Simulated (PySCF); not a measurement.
# C₄H₄ClNSi: what the fields show

| atom | x (Å) | y (Å) | z (Å) |
| --- | --- | --- | --- |
| N | 1.8637 | 2.7607 | 0.0418 |
| C | 1.1549 | 1.8578 | 0.0396 |
| C | 0.2934 | 0.7503 | 0.0224 |
| C | -1.0131 | 0.6714 | 0.3429 |
| Si | -1.1510 | -1.1861 | 0.0008 |
| C | 0.6816 | -0.6468 | -0.3922 |
| Cl | 1.9525 | -1.3384 | 0.6639 |
| H | -1.6381 | 1.4888 | 0.6631 |
| H | -1.2654 | -2.0593 | 1.1583 |
| H | -1.9412 | -1.5862 | -1.1583 |
| H | 1.0681 | -0.7096 | -1.4085 |

Geometry: GFN2-xTB.

Computed with PBE0/pcSseg-1, SCF density, gas phase, non-relativistic in PySCF.

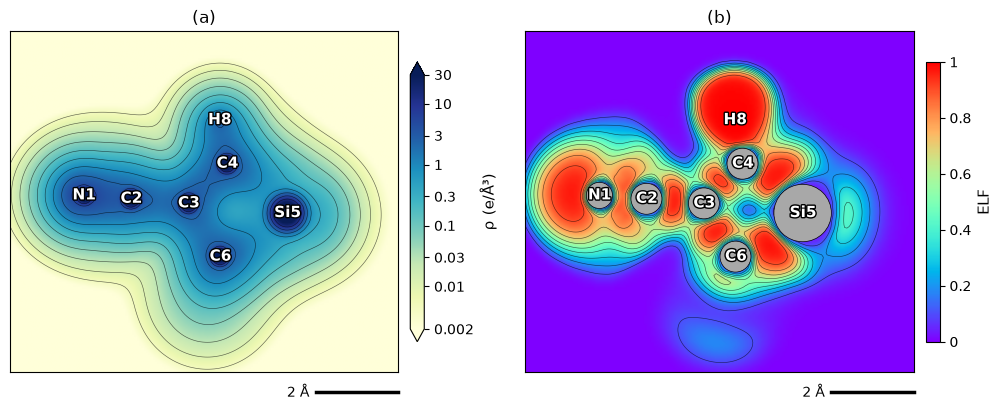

Figure 1. (a) total electron density; (b) electron localisation function on the plane of atoms Si5, C4 and H8. Grey discs cover the atomic cores in the ELF map.

### What do the fields say about this system?

- The plane passes through N, C, Si and H nuclei.
- C–N (1.15 Å): the density is about 3.5 e/Å³ at the midpoint; the ELF peaks at about 0.85 between the atoms; a short, multiple covalent bond.
- C–C (1.35 Å): the density is about 2.2 e/Å³ at the midpoint; the ELF peaks at about 0.90 between the atoms, as expected for a covalent bond.
- C–Si (1.89 Å): ρ is about 0.89 e/Å³ halfway; the ELF peaks at about 0.95 between the atoms, as expected for localised, covalent bonding.
- C–H (1.08 Å): the density is about 2 e/Å³ at the midpoint; the ELF climbs to about 1 towards the hydrogen, as it does in any bond to H: a covalent bond by its length.
- C–C (1.40 Å): ρ at the midpoint is about 2 e/Å³; the ELF peaks at about 0.95 between the atoms (a covalent bond).
- The ELF also peaks beside N1, away from the bonds: lone-pair regions.

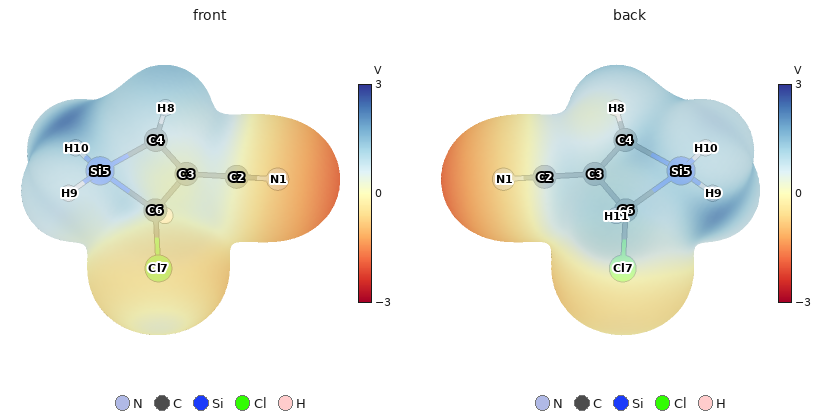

Figure 2. The electrostatic potential painted on the density surface at 0.002 e/bohr³, seen from the front and from behind; the colour scale runs from red (negative) to blue (positive).

### Which sites attract a positive test charge, and which a negative one?

A positive charge is drawn to the negative regions and a negative charge to the positive ones. The most negative region (about −1.7 V) lies over N1, the most positive (about +2.2 V) over Si5. Cl7 shows a σ-hole: about +0.3 V at the tip opposite its bond, against about −0.5 V on its flanks. N1 is a likely acceptor of a hydrogen bond.

### How polar is the molecule by this calculation?

Its dipole moment is 5.00 D.

Cost: the PBE0/pcSseg-1 NMR shielding run behind this (11 atoms in its input) needed 20 s of wall time on one thread of Arm Neoverse V2, with a peak memory of 0.71 GiB. The host was shared, so the time is rough.
